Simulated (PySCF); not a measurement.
## Electronic structure of C$_{6}$H$_{10}$F$_{2}$O (SMILES CC(C)CC(F)(F)C=O) in real space

Input

```
{"job": {"xc": "KT3", "basis": "pcSseg-1", "solvent": "acetonitrile", "kind": "nmr", "pop": true}, "charge": 0, "multiplicity": 1}
C     -2.006811    -0.717152    -0.695789
C     -0.695465    -0.621123     0.080501
C     -0.864623     0.286028     1.295728
C      0.407336    -0.111488    -0.854343
C      1.770751    -0.022640    -0.181048
F      2.755297     0.028829    -1.133119
F      2.052899    -1.139244     0.547816
C      1.956894     1.213492     0.714367
O      1.582255     2.304913     0.413524
H     -2.313799     0.266669    -1.043145
H     -2.792151    -1.116661    -0.059657
H     -1.899790    -1.370397    -1.558146
H     -0.417933    -1.622378     0.426604
H     -1.690032    -0.064726     1.910554
H      0.034314     0.288408     1.911030
H     -1.074235     1.308123     0.987417
H      0.165670     0.888292    -1.221776
H      0.505240    -0.783739    -1.709460
H      2.514379     0.994045     1.641874
```

Command:

```sh
OMP_NUM_THREADS=1 python ens_run.py task.json out
```

Geometry: GFN2-xTB.

Method: KT3/pcSseg-1, SCF density, in a acetonitrile solvent model, non-relativistic (PySCF).

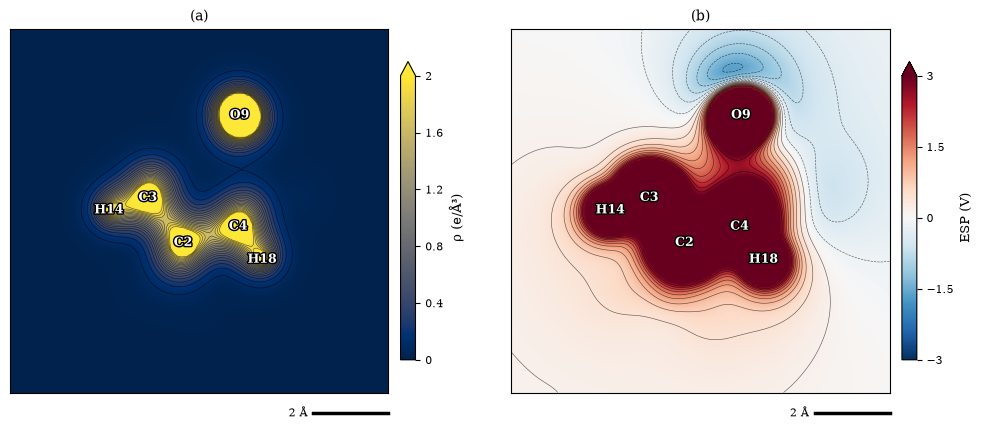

Figure 1. (a) electron density; (b) molecular electrostatic potential on the plane of atoms C2, C4 and H18.

Q: Read the bonding off the picture.

A: Atoms in the plane: C, O and H. C–C (1.53 Å): ρ at the midpoint is about 1.6 e/Å³. C–H (1.09 Å): ρ is about 2 e/Å³ halfway. In this plane, outside the dense part of the molecule, the potential is most negative (−1.6 V) near O9.

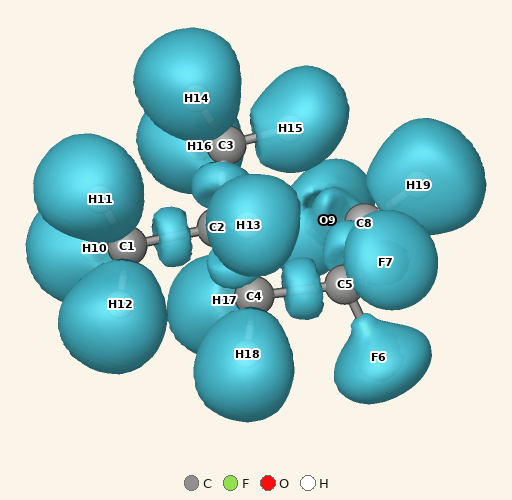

Figure 2. Isosurface of the electron localisation function at 0.75 (cyan), seen at a tilt. Core shells and regions of very low density are left out.

Q: Describe the localisation domains.

A: The ELF exceeds this value in five regions between bonded C–C atoms (shared pairs), ten regions around hydrogen nuclei, two regions on F in which the atom's valence shell and bonds are merged and one region on O in which the atom's valence shell and bonds are merged. Along the contacts the grid gives the following. C–O (1.19 Å): the ELF peaks at about 0.85 between the atoms (a short, multiple covalent bond). C–F (1.36 Å): the ELF peaks at about 0.80 between the atoms; a shared but strongly polarised pair.

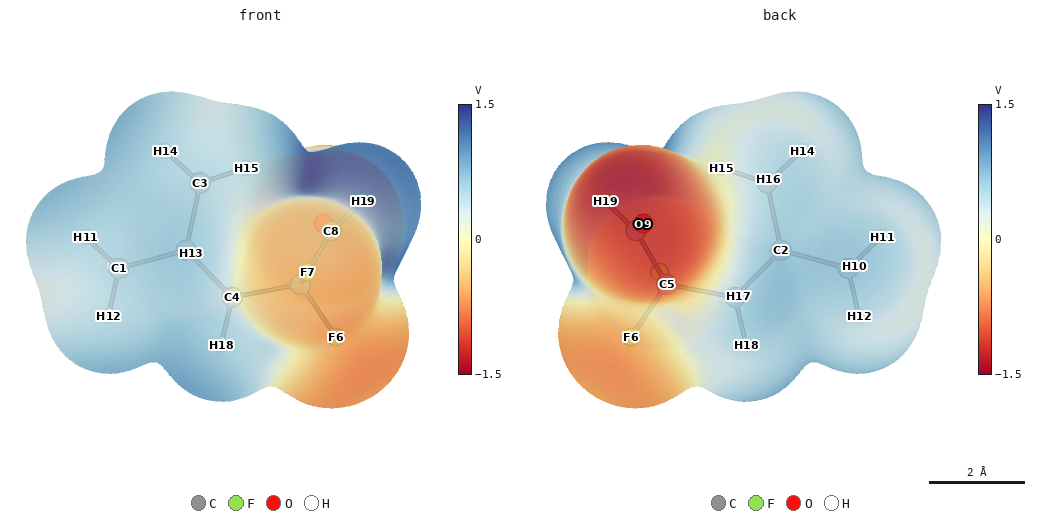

Figure 3. The molecular electrostatic potential painted on the density surface at 0.002 e/bohr³, seen from the front and from behind; red is negative and blue positive.

Q: Where is the surface potential most negative and most positive?

A: The most negative region (about −1.3 V) lies over O9, the most positive (about +1.3 V) over C8, H15 and H19. O9 is a likely acceptor of a hydrogen bond.

Q: What dipole moment does the calculation give?

A: Its dipole moment is 2.25 D.

Time and hardware: the KT3/pcSseg-1 NMR shielding run behind this (19 atoms in its input) took 34 s of wall time on one thread of AMD EPYC 7B13, with a peak memory of 0.92 GiB. The host was shared with other jobs.
